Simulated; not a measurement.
**Run report: Ga$_{5}$Sb$_{5}$H$_{2}$, geometry relaxation (part 1 of 3)**

The run: geometry relaxation of Ga$_{5}$Sb$_{5}$H$_{2}$ (12 atoms in the cell). Method and program: DFT PBE, scalar-relativistic, plane waves, PAW, no spin polarisation.

The run did not end well. It belongs to a series of runs on one base structure; here: zigzag ribbon, 5 formula units a period, edges capped with H. Figures and captions count atoms from 1; the log counts them from 0 in places.

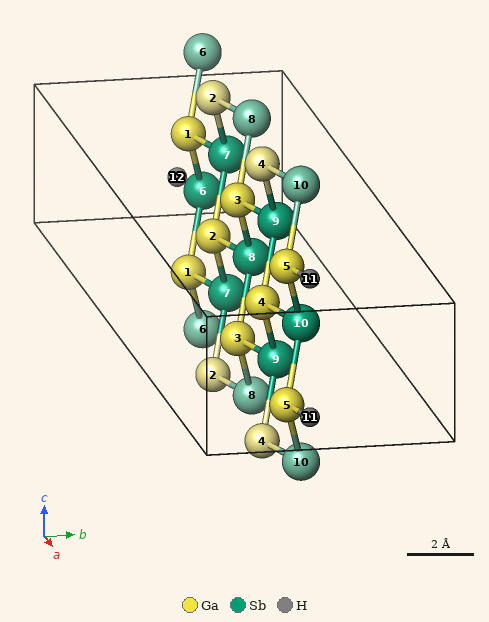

Fig. 1: The input geometry (ball-and-stick view of the cell of the calculation, with the vacuum cut short, seen slightly off an axis; neighbours outside the cell are drawn fainter; atoms are numbered from 1 in the order of the input). An atom can appear more than once, as a periodic image.

### Input
```yaml
crystal:
  lattice:
    - [28.6, 0.0, 0.0]
    - [0.0, 10.0, 0.0]
    - [0.0, 0.0, 4.3757280985]
  atoms:
    - { symbol: Ga, position: [0.2594433365, 0.4651641627, 0.0] }
    - { symbol: Ga, position: [0.391943046, 0.4651641627, 0.5] }
    - { symbol: Ga, position: [0.5244427556, 0.4651641627, 0.0] }
    - { symbol: Ga, position: [0.6569424652, 0.4651641627, 0.5] }
    - { symbol: Ga, position: [0.7894421747, 0.4651641627, 1.0] }
    - { symbol: Sb, position: [0.2152767666, 0.5348358373, 0.5] }
    - { symbol: Sb, position: [0.3477764762, 0.5348358373, 0.0] }
    - { symbol: Sb, position: [0.4802761857, 0.5348358373, 0.5] }
    - { symbol: Sb, position: [0.6127758953, 0.5348358373, 0.0] }
    - { symbol: Sb, position: [0.7452756049, 0.5348358373, 0.5] }
    - { symbol: H, position: [0.8423617313, 0.5069038103, 1.0] }
    - { symbol: H, position: [0.1576382687, 0.4893741829, 0.5] }
basis:
  ecutwfc: 420
kpoints:
  mp_grid: { grid: [1, 1, 12] }
hamiltonian:
  xc: pbe
scf:
  occupations: { method: gaussian, width: 0.05 }
output:
  forces: true
  stress: true
  eigenvalues: true
  populations: true
  write_density: true
  write_potential: true
  elf: true
  volumetric_format: npy
relax:
  adjacent_minimum: "off"
  f_tol: 0.02
  max_steps: 45
  cell: { fix: [a, b, alpha, beta, gamma], stress_tol: 0.03 }
```

Run on 4 threads of AMD EPYC (Zen 5), 32 GiB of memory available, shared host.

Launch command:
```bash
dft run input.yaml --threads 4 --pin off --max-ram 11264MiB --backend cpu --events-out ev --progress --plain --runs-dir out
```

### Output
```
Engine: dft, x86_64-unknown-linux-gnu
Pseudopotentials: kind: paw
Pseudopotential: Ga, paw, valence charge 13, recommended cutoff 420 eV (normal), Ga.paw
Pseudopotential: Sb, paw, valence charge 15, recommended cutoff 420 eV (normal), Sb.paw
Pseudopotential: H, paw, valence charge 1, recommended cutoff 420 eV (normal), H.paw
Functional definition: PBE
  parameter kappa = 0.804
  parameter beta = 0.06672455060314922
  exchange = pbe_x(kappa = kappa, mu = beta*pi^2/3)
  correlation = pbe_c(beta = beta)
Crystal: 12 atoms, lattice volume = 1251.458 Å³
Basis set: ecut = 420 eV, 24485 PW (Γ), exchange–correlation on 384×144×60 points (8 copies of the dense FFT grid, shifted against one another)
Bands: 86, of which v1, the nominal top of the filled ones, is band 71 counted from 1 (70 counted from 0)
Symmetry: 2 space group operations
Space group: Pm (ITA 6), of the structure as read, at distance tolerance 1.1e-4 Å
k-points: 7 of 12
Non-local potential: Ga, projectors of the file, l = 0: 2, l = 1: 2, l = 2: 3, l = 3: 1
Non-local potential: Sb, projectors of the file, l = 0: 2, l = 1: 2, l = 2: 2, l = 3: 2
Non-local potential: H, projectors of the file, l = 0: 2, l = 1: 1
PAW form: soft (Blöchl's): semilocal exchange-correlation on the pseudo side does not see the compensation charge
PAW one-centre angular grid: Ga, 590 points (default); XC on 64 Gauss nodes
PAW one-centre angular grid: Sb, 590 points (default); XC on 64 Gauss nodes
PAW one-centre angular grid: H, 110 points (default); XC on 64 Gauss nodes
Initial density: superposition of atomic densities (neutral atoms: chi_scale 0, normalization atom), corrected by the library's trained network
Initial wavefunctions: pseudopotential atomic-orbital guess
Functional: x = pbe(κ = 0.804, μ = 0.2195149727645171), c = pbe(β = 0.06672455060314922)
SCF iter   1: F=—  HF=-51366.030237 eV  |F-HF|=—  |Δ(HF+E_count)|=         —  Δρ=1.72e-3  dr2=1.17e-1  ethr=1.77e-3  ⟨swp⟩=9.1  Hψ=2595  notcnv=0  defer=9
preconditioner: auto → Resta (q_TF=auto, 1.898 Å⁻¹)  ε∞=1.6  [insulator: Δε(μ)=1.324 eV  Ē_g=12.888 eV  σ=0.050 eV  W_gap=1.00  n_scr=140 (ndim 8)  ℏωp=10.1 eV  f_vac=0.671  D(μ)=0.00/eV (n_scr^D=0)  ε∞_Penn≈1.6  vacuum switching on, ρ_ref=1.2e-2 e/Å³]
SCF iter   2: F=—  HF=-51366.016045 eV  |F-HF|=—  |Δ(HF+E_count)|=   1.42e-2  Δρ=9.11e-4  dr2=3.43e-2  ethr=8.21e-5  ⟨swp⟩=4.0  Hψ=1360  notcnv=0  defer=54
SCF iter   3: F=—  HF=-51366.013802 eV  |F-HF|=—  |Δ(HF+E_count)|=   2.24e-3  Δρ=4.94e-4  dr2=1.12e-2  ethr=2.42e-5  ⟨swp⟩=2.6  Hψ=693  notcnv=0  defer=54
SCF iter   4: F=—  HF=-51366.015253 eV  |F-HF|=—  |Δ(HF+E_count)|=   1.45e-3  Δρ=2.74e-4  dr2=5.64e-3  ethr=7.86e-6  ⟨swp⟩=2.0  Hψ=667  notcnv=0  defer=54
SCF iter   5: F=—  HF=-51366.015347 eV  |F-HF|=—  |Δ(HF+E_count)|=   9.32e-5  Δρ=1.18e-4  dr2=5.07e-4  ethr=3.98e-6  ⟨swp⟩=2.0  Hψ=605  notcnv=0  defer=54
SCF iter   6: F=—  HF=-51366.015537 eV  |F-HF|=—  |Δ(HF+E_count)|=   1.91e-4  Δρ=5.71e-5  dr2=1.67e-4  ethr=3.57e-7  ⟨swp⟩=2.0  Hψ=669  notcnv=0  defer=54
SCF iter   7: F=—  HF=-51366.015572 eV  |F-HF|=—  |Δ(HF+E_count)|=   3.41e-5  Δρ=2.08e-5  dr2=1.09e-5  ethr=1.18e-7  ⟨swp⟩=2.0  Hψ=623  notcnv=0  defer=54
SCF iter   8: F=—  HF=-51366.015659 eV  |F-HF|=—  |Δ(HF+E_count)|=   8.73e-5  Δρ=9.48e-6  dr2=1.33e-6  ethr=7.65e-9  ⟨swp⟩=2.0  Hψ=733  notcnv=0  defer=54
SCF iter   9: F=—  HF=-51366.015661 eV  |F-HF|=—  |Δ(HF+E_count)|=   1.98e-6  Δρ=4.71e-6  dr2=3.72e-7  ethr=9.34e-10  ⟨swp⟩=2.0  Hψ=695  notcnv=0  defer=54
SCF iter  10: F=-51366.015662 eV  HF=-51366.015662 eV  |F-HF|=1.25e-7  |Δ(HF+E_count)|=   9.25e-7  Δρ=1.47e-6  dr2=3.24e-8  ethr=7.04e-11  ⟨swp⟩=19.4  Hψ=4880  notcnv=0
SCF 1 converged in 10 iterations: F = -51366.015662 eV  dr2 = 3.24e-8
  greatest PAW one-centre occupation: 0.995 electrons in one spin orbital (limit 2), on the Sb atom at site 5 (counted from 0), in its partial waves of l = 2
relax step   1: F+E_penalty+E_count = -51366.01566190 eV  Δ(F+E_penalty+E_count) = +0.000e0 eV  max|allowed force component| = 5.650e-1 eV/Å  Δτ_max = 0.0000 Å  P = -0.045 GPa  Ω = 1251.458 Å³  fix = [a, b, alpha, beta, gamma]  reactions: a -0.073, b +0.016 GPa; gamma -0.042 GPa/rad  (10 SCF iters, dr2 threshold 1.00e-7 eV, accepted)
Crystal: 12 atoms, lattice volume = 1250.997 Å³
Basis set: ecut = 420 eV, 24481 PW (Γ), exchange–correlation on 384×144×60 points (8 copies of the dense FFT grid, shifted against one another)
Initial density: handed on by an earlier stage of this run
Initial wavefunctions: those handed on with the density
iter 1 solved again at ethr=8.40e-5 eV; its pass at ethr=3.10e-3 eV (dr2=1.19e-1 eV) is discarded
SCF iter   1: F=—  HF=-51366.203291 eV  |F-HF|=—  |Δ(HF+E_count)|=         —  Δρ=3.35e-3  dr2=1.20e-1  ethr=8.40e-5  ⟨swp⟩=3.6  Hψ=2690  notcnv=0
preconditioner: auto → Resta (q_TF=auto, 1.898 Å⁻¹)  ε∞=1.6  [insulator: Δε(μ)=1.392 eV  Ē_g=12.925 eV  σ=0.050 eV  W_gap=1.00  n_scr=140 (ndim 8)  ℏωp=10.1 eV  f_vac=0.672  D(μ)=0.00/eV (n_scr^D=0)  ε∞_Penn≈1.6  vacuum switching on, ρ_ref=1.2e-2 e/Å³]
SCF iter   2: F=—  HF=-51366.186402 eV  |F-HF|=—  |Δ(HF+E_count)|=   1.69e-2  Δρ=1.74e-3  dr2=4.72e-2  ethr=8.40e-5  ⟨swp⟩=4.6  Hψ=918  notcnv=0
SCF iter   3: F=—  HF=-51366.191820 eV  |F-HF|=—  |Δ(HF+E_count)|=   5.42e-3  Δρ=9.15e-4  dr2=7.59e-2  ethr=3.32e-5  ⟨swp⟩=3.0  Hψ=851  notcnv=0  defer=48
SCF iter   4: F=—  HF=-51366.181888 eV  |F-HF|=—  |Δ(HF+E_count)|=   9.93e-3  Δρ=2.96e-4  dr2=4.75e-3  ethr=3.32e-5  ⟨swp⟩=2.7  Hψ=681  notcnv=0  defer=48
SCF iter   5: F=—  HF=-51366.181356 eV  |F-HF|=—  |Δ(HF+E_count)|=   5.32e-4  Δρ=1.26e-4  dr2=1.98e-4  ethr=3.34e-6  ⟨swp⟩=1.4  Hψ=698  notcnv=0  defer=30
SCF iter   6: F=—  HF=-51366.181475 eV  |F-HF|=—  |Δ(HF+E_count)|=   1.19e-4  Δρ=4.59e-5  dr2=5.45e-5  ethr=1.40e-7  ⟨swp⟩=2.0  Hψ=851  notcnv=0  defer=30
SCF iter   7: F=—  HF=-51366.181483 eV  |F-HF|=—  |Δ(HF+E_count)|=   8.13e-6  Δρ=2.15e-5  dr2=2.19e-5  ethr=3.84e-8  ⟨swp⟩=2.0  Hψ=646  notcnv=0  defer=30
SCF iter   8: F=—  HF=-51366.181483 eV  |F-HF|=—  |Δ(HF+E_count)|=   5.51e-8  Δρ=1.11e-5  dr2=2.36e-6  ethr=1.54e-8  ⟨swp⟩=2.0  Hψ=626  notcnv=0  defer=30
SCF iter   9: F=-51366.181484 eV  HF=-51366.181484 eV  |F-HF|=1.23e-7  |Δ(HF+E_count)|=   5.35e-7  Δρ=4.33e-6  dr2=1.94e-7  ethr=8.45e-10  ⟨swp⟩=19.9  Hψ=5151  notcnv=0
SCF 2 converged in 9 iterations: F = -51366.181484 eV  dr2 = 1.94e-7
[... from here on the iterations of each SCF are left out, up to the last one ...]
relax step   2: F+E_penalty+E_count = -51366.18148384 eV  Δ(F+E_penalty+E_count) = -1.658e-1 eV  max|allowed force component| = 5.499e-1 eV/Å  Δτ_max = 0.1948 Å  P = -0.070 GPa  Ω = 1250.997 Å³  energy of the carried Pulay correction = +3.060e-5 eV  fix = [a, b, alpha, beta, gamma]  reactions: a -0.174, b -0.014 GPa; gamma +0.073 GPa/rad  (9 SCF iters, dr2 threshold 1.20e-6 eV, accepted)
[... from here on the SCF iterations and repeated set-up lines of each step are left out, up to the last step ...]
SCF 3 converged in 9 iterations: F = -51366.229711 eV  dr2 = 2.65e-8
relax step   3: F+E_penalty+E_count = -51366.22971092 eV  Δ(F+E_penalty+E_count) = -4.823e-2 eV  max|allowed force component| = 1.298e-1 eV/Å  Δτ_max = 0.1199 Å  P = +0.002 GPa  Ω = 1249.532 Å³  energy of the carried Pulay correction = +1.280e-4 eV  fix = [a, b, alpha, beta, gamma]  reactions: a +0.007, b +0.020 GPa; gamma -0.001 GPa/rad  (9 SCF iters, dr2 threshold 1.20e-6 eV, accepted)
SCF 4 converged in 9 iterations: F = -51366.272312 eV  dr2 = 1.09e-7
relax step   4: F+E_penalty+E_count = -51366.27231229 eV  Δ(F+E_penalty+E_count) = -4.260e-2 eV  max|allowed force component| = 1.367e-1 eV/Å  Δτ_max = 0.1900 Å  P = +0.006 GPa  Ω = 1247.745 Å³  energy of the carried Pulay correction = +2.469e-4 eV  fix = [a, b, alpha, beta, gamma]  reactions: a -0.005, b +0.020 GPa; gamma +0.007 GPa/rad  (9 SCF iters, dr2 threshold 1.05e-6 eV, accepted)
SCF 5 converged in 8 iterations: F = -51366.312742 eV  dr2 = 1.06e-6
relax step   5: F+E_penalty+E_count = -51366.31274245 eV  Δ(F+E_penalty+E_count) = -4.043e-2 eV  max|allowed force component| = 1.051e-1 eV/Å  Δτ_max = 0.2000 Å  P = +0.004 GPa  Ω = 1245.910 Å³  energy of the carried Pulay correction = +3.692e-4 eV  fix = [a, b, alpha, beta, gamma]  reactions: a -0.008, b +0.012 GPa; gamma +0.009 GPa/rad  (8 SCF iters, dr2 threshold 1.17e-6 eV, accepted)
SCF 6 converged in 9 iterations: F = -51366.337275 eV  dr2 = 1.20e-7
relax step   6: F+E_penalty+E_count = -51366.33727513 eV  Δ(F+E_penalty+E_count) = -2.453e-2 eV  max|allowed force component| = 2.274e-1 eV/Å  Δτ_max = 0.1931 Å  P = -0.047 GPa  Ω = 1245.650 Å³  energy of the carried Pulay correction = +3.865e-4 eV  fix = [a, b, alpha, beta, gamma]  reactions: a -0.115, b -0.001 GPa; gamma +0.007 GPa/rad  (9 SCF iters, dr2 threshold 6.90e-7 eV, accepted)
SCF 7 converged in 9 iterations: F = -51366.359219 eV  dr2 = 1.78e-7
relax step   7: F+E_penalty+E_count = -51366.35921909 eV  Δ(F+E_penalty+E_count) = -2.194e-2 eV  max|allowed force component| = 3.307e-1 eV/Å  Δτ_max = 0.1977 Å  P = -0.042 GPa  Ω = 1246.165 Å³  energy of the carried Pulay correction = +3.522e-4 eV  fix = [a, b, alpha, beta, gamma]  reactions: a -0.088, b +0.034 GPa; gamma +0.016 GPa/rad  (9 SCF iters, dr2 threshold 1.20e-6 eV, accepted)
SCF 8 converged in 8 iterations: F = -51366.376213 eV  dr2 = 8.22e-7
relax step   8: F+E_penalty+E_count = -51366.37621325 eV  Δ(F+E_penalty+E_count) = -1.699e-2 eV  max|allowed force component| = 3.519e-1 eV/Å  Δτ_max = 0.1903 Å  P = -0.094 GPa  Ω = 1244.798 Å³  energy of the carried Pulay correction = +4.434e-4 eV  fix = [a, b, alpha, beta, gamma]  reactions: a -0.186, b -0.035 GPa; gamma -0.013 GPa/rad  (8 SCF iters, dr2 threshold 1.20e-6 eV, accepted)
SCF 9 converged in 9 iterations: F = -51366.398463 eV  dr2 = 1.56e-7
relax step   9: F+E_penalty+E_count = -51366.39846268 eV  Δ(F+E_penalty+E_count) = -2.225e-2 eV  max|allowed force component| = 2.839e-1 eV/Å  Δτ_max = 0.1959 Å  P = -0.101 GPa  Ω = 1245.277 Å³  energy of the carried Pulay correction = +4.114e-4 eV  fix = [a, b, alpha, beta, gamma]  reactions: a -0.209, b -0.008 GPa; gamma -0.002 GPa/rad  (9 SCF iters, dr2 threshold 1.20e-6 eV, accepted)
SCF 10 converged in 9 iterations: F = -51366.426755 eV  dr2 = 1.52e-7
relax step  10: F+E_penalty+E_count = -51366.42675504 eV  Δ(F+E_penalty+E_count) = -2.829e-2 eV  max|allowed force component| = 1.241e-1 eV/Å  Δτ_max = 0.1940 Å  P = -0.039 GPa  Ω = 1244.510 Å³  energy of the carried Pulay correction = +4.626e-4 eV  fix = [a, b, alpha, beta, gamma]  reactions: a -0.089, b +0.008 GPa; gamma -0.005 GPa/rad  (9 SCF iters, dr2 threshold 1.20e-6 eV, accepted)
SCF 11 converged in 9 iterations: F = -51366.454530 eV  dr2 = 1.87e-7
relax step  11: F+E_penalty+E_count = -51366.45452981 eV  Δ(F+E_penalty+E_count) = -2.777e-2 eV  max|allowed force component| = 9.815e-2 eV/Å  Δτ_max = 0.1951 Å  P = -0.032 GPa  Ω = 1243.347 Å³  energy of the carried Pulay correction = +5.403e-4 eV  fix = [a, b, alpha, beta, gamma]  reactions: a -0.078, b +0.010 GPa; gamma +0.005 GPa/rad  (9 SCF iters, dr2 threshold 9.62e-7 eV, accepted)
SCF 12 converged in 9 iterations: F = -51366.479536 eV  dr2 = 5.27e-8
relax step  12: F+E_penalty+E_count = -51366.47953578 eV  Δ(F+E_penalty+E_count) = -2.501e-2 eV  max|allowed force component| = 9.905e-2 eV/Å  Δτ_max = 0.1950 Å  P = -0.032 GPa  Ω = 1241.989 Å³  energy of the carried Pulay correction = +6.311e-4 eV  fix = [a, b, alpha, beta, gamma]  reactions: a -0.081, b +0.008 GPa; gamma +0.008 GPa/rad  (9 SCF iters, dr2 threshold 6.02e-7 eV, accepted)
SCF 13 converged in 11 iterations: F = -51366.503335 eV  dr2 = 5.36e-9
relax step  13: F+E_penalty+E_count = -51366.50333482 eV  Δ(F+E_penalty+E_count) = -2.380e-2 eV  max|allowed force component| = 1.041e-1 eV/Å  Δτ_max = 0.1932 Å  P = -0.032 GPa  Ω = 1240.735 Å³  energy of the carried Pulay correction = +7.151e-4 eV  fix = [a, b, alpha, beta, gamma]  reactions: a -0.090, b +0.007 GPa; gamma +0.011 GPa/rad  (11 SCF iters, dr2 threshold 6.13e-7 eV, accepted)
SCF 14 converged in 9 iterations: F = -51366.496761 eV  dr2 = 2.71e-7
relax step  14: F+E_penalty+E_count = -51366.49676076 eV  Δ(F+E_penalty+E_count) = +6.574e-3 eV  max|allowed force component| = 8.685e-1 eV/Å  Δτ_max = 0.1944 Å  P = +0.046 GPa  Ω = 1240.464 Å³  energy of the carried Pulay correction = +7.332e-4 eV  fix = [a, b, alpha, beta, gamma]  (9 SCF iters, dr2 threshold 6.77e-7 eV, rejected (line search))
SCF 15 converged in 13 iterations: F = -51366.514834 eV  dr2 = 3.53e-11
relax step  15: F+E_penalty+E_count = -51366.51483358 eV  Δ(F+E_penalty+E_count) = -1.150e-2 eV  max|allowed force component| = 3.630e-2 eV/Å  Δτ_max = 0.0932 Å  P = -0.015 GPa  Ω = 1240.339 Å³  energy of the carried Pulay correction = +7.415e-4 eV  fix = [a, b, alpha, beta, gamma]  reactions: a -0.077, b +0.033 GPa; gamma -0.002 GPa/rad  (13 SCF iters, accepted)
SCF 16 converged in 9 iterations: F = -51366.522774 eV  dr2 = 5.66e-8
relax step  16: F+E_penalty+E_count = -51366.52277378 eV  Δ(F+E_penalty+E_count) = -7.940e-3 eV  max|allowed force component| = 8.129e-2 eV/Å  Δτ_max = 0.0976 Å  P = -0.019 GPa  Ω = 1240.207 Å³  energy of the carried Pulay correction = +7.504e-4 eV  fix = [a, b, alpha, beta, gamma]  reactions: a -0.086, b +0.031 GPa; gamma +0.003 GPa/rad  (9 SCF iters, dr2 threshold 8.23e-8 eV, accepted)
SCF 17 converged in 11 iterations: F = -51366.534468 eV  dr2 = 2.03e-9
relax step  17: F+E_penalty+E_count = -51366.53446795 eV  Δ(F+E_penalty+E_count) = -1.169e-2 eV  max|allowed force component| = 1.450e-1 eV/Å  Δτ_max = 0.1428 Å  P = -0.026 GPa  Ω = 1239.076 Å³  energy of the carried Pulay correction = +8.262e-4 eV  fix = [a, b, alpha, beta, gamma]  reactions: a -0.079, b +0.004 GPa; gamma -0.017 GPa/rad  (11 SCF iters, dr2 threshold 4.13e-7 eV, accepted)
SCF 18 converged in 9 iterations: F = -51366.558233 eV  dr2 = 1.52e-7
relax step  18: F+E_penalty+E_count = -51366.55823280 eV  Δ(F+E_penalty+E_count) = -2.376e-2 eV  max|allowed force component| = 1.366e-1 eV/Å  Δτ_max = 0.1940 Å  P = -0.043 GPa  Ω = 1239.332 Å³  energy of the carried Pulay correction = +8.090e-4 eV  fix = [a, b, alpha, beta, gamma]  reactions: a -0.111, b -0.008 GPa; gamma -0.005 GPa/rad  (9 SCF iters, dr2 threshold 1.20e-6 eV, accepted)
SCF 19 converged in 9 iterations: F = -51366.575905 eV  dr2 = 2.72e-7
relax step  19: F+E_penalty+E_count = -51366.57590463 eV  Δ(F+E_penalty+E_count) = -1.767e-2 eV  max|allowed force component| = 1.142e-1 eV/Å  Δτ_max = 0.1953 Å  P = -0.056 GPa  Ω = 1239.313 Å³  energy of the carried Pulay correction = +8.103e-4 eV  fix = [a, b, alpha, beta, gamma]  reactions: a -0.121, b -0.026 GPa; gamma -0.007 GPa/rad  (9 SCF iters, dr2 threshold 1.17e-6 eV, accepted)
SCF 20 converged in 9 iterations: F = -51366.594253 eV  dr2 = 2.62e-7
relax step  20: F+E_penalty+E_count = -51366.59425305 eV  Δ(F+E_penalty+E_count) = -1.835e-2 eV  max|allowed force component| = 1.397e-1 eV/Å  Δτ_max = 0.1950 Å  P = -0.065 GPa  Ω = 1239.183 Å³  energy of the carried Pulay correction = +8.190e-4 eV  fix = [a, b, alpha, beta, gamma]  reactions: a -0.128, b -0.038 GPa; gamma +0.001 GPa/rad  (9 SCF iters, dr2 threshold 8.15e-7 eV, accepted)
SCF 21 converged in 9 iterations: F = -51366.612467 eV  dr2 = 3.36e-7
relax step  21: F+E_penalty+E_count = -51366.61246664 eV  Δ(F+E_penalty+E_count) = -1.821e-2 eV  max|allowed force component| = 1.266e-1 eV/Å  Δτ_max = 0.1977 Å  P = -0.065 GPa  Ω = 1239.046 Å³  energy of the carried Pulay correction = +8.282e-4 eV  fix = [a, b, alpha, beta, gamma]  reactions: a -0.126, b -0.032 GPa; gamma +0.001 GPa/rad  (9 SCF iters, dr2 threshold 1.20e-6 eV, accepted)
SCF 22 converged in 10 iterations: F = -51366.627630 eV  dr2 = 1.47e-8
relax step  22: F+E_penalty+E_count = -51366.62762978 eV  Δ(F+E_penalty+E_count) = -1.516e-2 eV  max|allowed force component| = 2.137e-1 eV/Å  Δτ_max = 0.1954 Å  P = +0.019 GPa  Ω = 1237.755 Å³  energy of the carried Pulay correction = +9.148e-4 eV  fix = [a, b, alpha, beta, gamma]  reactions: a -0.043, b +0.093 GPa; gamma +0.004 GPa/rad  (10 SCF iters, dr2 threshold 1.00e-6 eV, accepted)
SCF 23 converged in 11 iterations: F = -51366.630973 eV  dr2 = 3.03e-9
relax step  23: F+E_penalty+E_count = -51366.63097306 eV  Δ(F+E_penalty+E_count) = -3.343e-3 eV  max|allowed force component| = 1.564e-1 eV/Å  Δτ_max = 0.1922 Å  P = -0.039 GPa  Ω = 1235.746 Å³  energy of the carried Pulay correction = +1.050e-3 eV  fix = [a, b, alpha, beta, gamma]  reactions: a -0.073, b -0.051 GPa; gamma -0.034 GPa/rad  (11 SCF iters, dr2 threshold 1.20e-6 eV, accepted)
SCF 24 converged in 10 iterations: F = -51366.662021 eV  dr2 = 5.75e-9
relax step  24: F+E_penalty+E_count = -51366.66202090 eV  Δ(F+E_penalty+E_count) = -3.105e-2 eV  max|allowed force component| = 1.385e-1 eV/Å  Δτ_max = 0.1989 Å  P = -0.048 GPa  Ω = 1236.183 Å³  energy of the carried Pulay correction = +1.020e-3 eV  fix = [a, b, alpha, beta, gamma]  reactions: a -0.106, b -0.027 GPa; gamma -0.005 GPa/rad  (10 SCF iters, dr2 threshold 1.20e-6 eV, accepted)
SCF 25 converged in 10 iterations: F = -51366.678452 eV  dr2 = 2.28e-8
relax step  25: F+E_penalty+E_count = -51366.67845161 eV  Δ(F+E_penalty+E_count) = -1.643e-2 eV  max|allowed force component| = 1.091e-1 eV/Å  Δτ_max = 0.1971 Å  P = -0.052 GPa  Ω = 1236.074 Å³  energy of the carried Pulay correction = +1.028e-3 eV  fix = [a, b, alpha, beta, gamma]  reactions: a -0.111, b -0.028 GPa; gamma -0.006 GPa/rad  (10 SCF iters, dr2 threshold 1.20e-6 eV, accepted)
SCF 26 converged in 10 iterations: F = -51366.694155 eV  dr2 = 1.41e-8
relax step  26: F+E_penalty+E_count = -51366.69415455 eV  Δ(F+E_penalty+E_count) = -1.570e-2 eV  max|allowed force component| = 4.913e-2 eV/Å  Δτ_max = 0.1948 Å  P = -0.043 GPa  Ω = 1236.026 Å³  energy of the carried Pulay correction = +1.031e-3 eV  fix = [a, b, alpha, beta, gamma]  reactions: a -0.097, b -0.017 GPa; gamma -0.001 GPa/rad  (10 SCF iters, dr2 threshold 7.43e-7 eV, accepted)
SCF 27 converged in 10 iterations: F = -51366.708829 eV  dr2 = 1.57e-8
relax step  27: F+E_penalty+E_count = -51366.70882902 eV  Δ(F+E_penalty+E_count) = -1.467e-2 eV  max|allowed force component| = 6.246e-2 eV/Å  Δτ_max = 0.1947 Å  P = -0.039 GPa  Ω = 1235.845 Å³  energy of the carried Pulay correction = +1.043e-3 eV  fix = [a, b, alpha, beta, gamma]  reactions: a -0.085, b -0.016 GPa; gamma -0.003 GPa/rad  (10 SCF iters, dr2 threshold 1.51e-7 eV, accepted)
SCF 28 converged in 11 iterations: F = -51366.722725 eV  dr2 = 2.61e-9
```

Time and hardware: the PBE cell relaxation behind this (12 atoms in its input) lasted 8.8 min of wall time on 4 threads of AMD EPYC 9R45 (Zen 5). The machine was shared with other jobs. The program was a development build.
